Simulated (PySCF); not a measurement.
C$_{8}$H$_{16}$Si (SiEt2(vinyl)2)

```xyz
25

Si   -0.1464    0.0072   -0.1316
C    -0.1991    0.0054    1.7590
C     0.4679   -1.2035    2.4080
H    -1.2612    0.0660    2.0557
H     0.2651    0.9418    2.1172
H     0.3955   -1.1763    3.5069
H     0.0054   -2.1456    2.0723
H     1.5393   -1.2602    2.1562
C     1.6484   -0.0189   -0.7248
C     2.4872    1.1707   -0.2683
H     1.6304   -0.0796   -1.8271
H     2.1029   -0.9660   -0.3816
H     3.5208    1.1171   -0.6456
H     2.0600    2.1227   -0.6221
H     2.5447    1.2298    0.8306
C    -0.9984    1.5690   -0.7382
C    -1.7276    1.6723   -1.8558
H    -0.8608    2.4824   -0.1413
H    -1.9106    0.8072   -2.5034
H    -2.1761    2.6198   -2.1765
C    -1.0035   -1.5299   -0.7953
C    -2.3232   -1.6531   -0.9825
H    -0.3781   -2.4074   -1.0141
H    -3.0126   -0.8235   -0.7874
H    -2.7800   -2.5836   -1.3397
```

Geometry: PBE0-D3(BJ)/def2-SVP.

These are results of B3LYP/def2-SVPD, SCF density, gas phase in PySCF, not measurements.

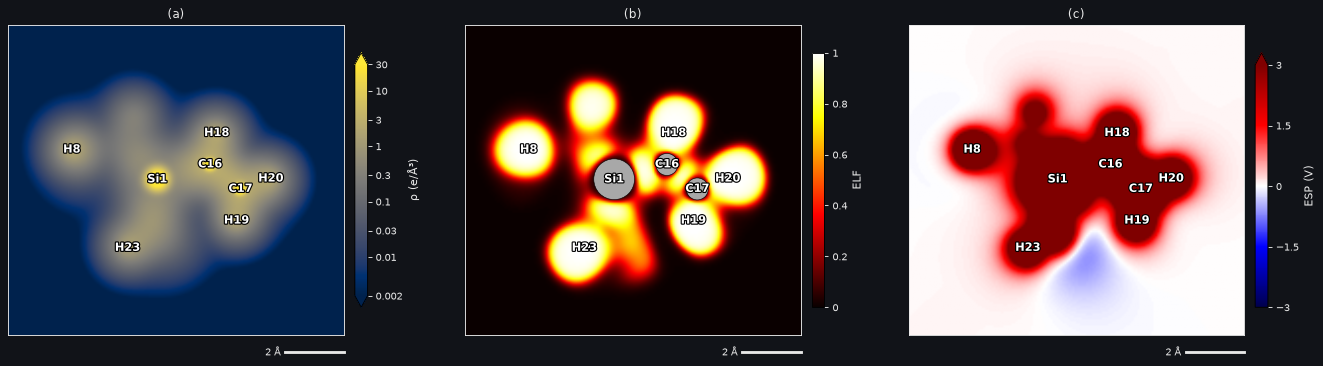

Figure 1. (a) electron density; (b) ELF; (c) molecular electrostatic potential on the plane of atoms H19, C17 and H20. Grey discs cover the atomic cores in the ELF map.

> What do the fields say about this system?

- Atoms in the plane: Si, H and C.
- C–C (1.34 Å): ρ is about 2.3 e/Å³ halfway; the ELF peaks at about 0.95 between the atoms; a multiple bond.
- C–Si (1.88 Å): ρ at the midpoint is about 0.96 e/Å³; the ELF peaks at about 1 between the atoms: a shared electron pair.
- C–H (1.10 Å): ρ at the midpoint is about 2 e/Å³; the ELF climbs to about 1 towards the hydrogen, as it does in any bond to H; a covalent bond by its length.
- In this plane, outside the dense part of the molecule, the potential is most negative (−0.6 V) near C21, which lies off the plane.

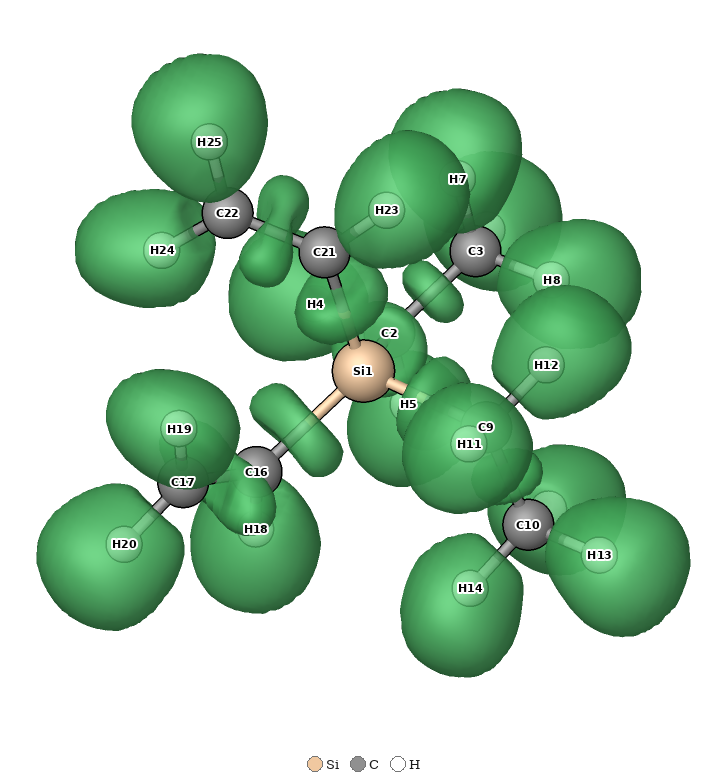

Figure 2. Isosurface of the ELF at 0.8 (green), seen at a tilt. Core shells and regions of very low density are left out.

> Where are the electrons localised?

The ELF exceeds this value in four regions between bonded C–C atoms (shared pairs), four regions between bonded C–Si atoms (shared pairs) and 16 regions around hydrogen nuclei.

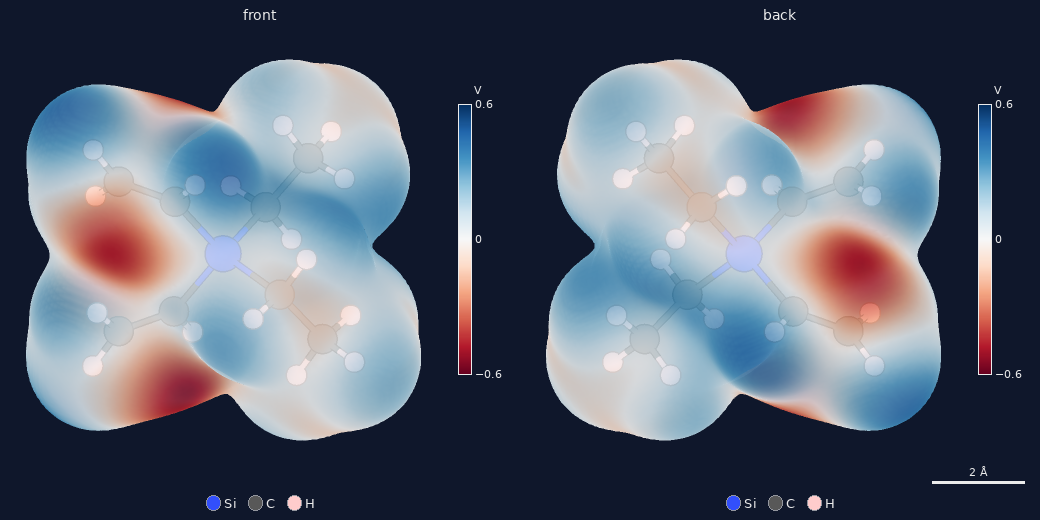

Figure 3. The molecular electrostatic potential painted on the density surface at 0.001 e/bohr³, seen from the front and from behind; the colour scale runs from red (negative) to blue (positive).

> Describe the electrostatic potential map.

The most negative region (about −0.5 V) lies over the π face of C16, C17, C21 and C22, the most positive (about +0.5 V) over H18, H20, H23 and H25.

> How polar is the molecule by this calculation?

Its dipole moment is 0.02 D.

Cost: the TDDFT B3LYP/def2-SVPD run behind this (25 atoms in its input) took 50 s (wall time) on 2 threads of Intel Xeon 6975P-C, with a peak memory of 1.9 GiB. The host was shared with other jobs, which can slow a run.
